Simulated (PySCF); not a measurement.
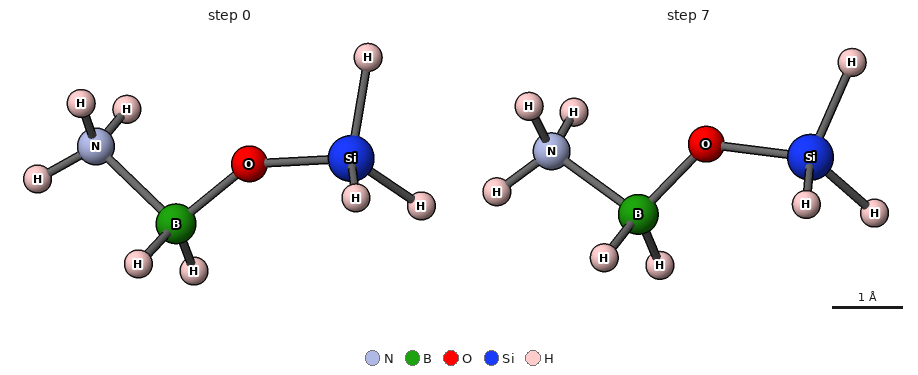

The structure of BSiNH8O before (left) and after (right) a relaxation, at one scale.

A ball-and-stick model, seen at a tilt.

The start comes from GFN2-xTB.

Method: PBE0-D3(BJ)/def2-SVP geometry optimisation, gas phase (PySCF). 

Question: Summarise the run.

Answer: After 7 geometry steps the energy has fallen by 20.0 kJ/mol. Largest force component: 1.6 eV/Å at the start, 0.0094 eV/Å at the end. An H atom moves most after the best rigid fit: 0.40 Å. By element the largest moves are H 0.40 Å, O 0.29 Å, B 0.14 Å, N 0.09 Å, Si 0.02 Å. Some distances before and after: O–Si 1.584 → 1.644 Å, B–N 1.687 → 1.639 Å, B–H 1.195 → 1.233 Å, H–Si 1.470 → 1.499 Å. Among the angles between lasting bonds that change: B–O–Si 145.4° → 129.1°, O–Si–H 102.0° → 108.0°, B–N–H 106.7° → 109.7°.

Cost: the PBE0-D3(BJ)/def2-SVP geometry optimisation behind this (12 atoms in its input) took 23 s of wall time on one thread (processor not recorded).
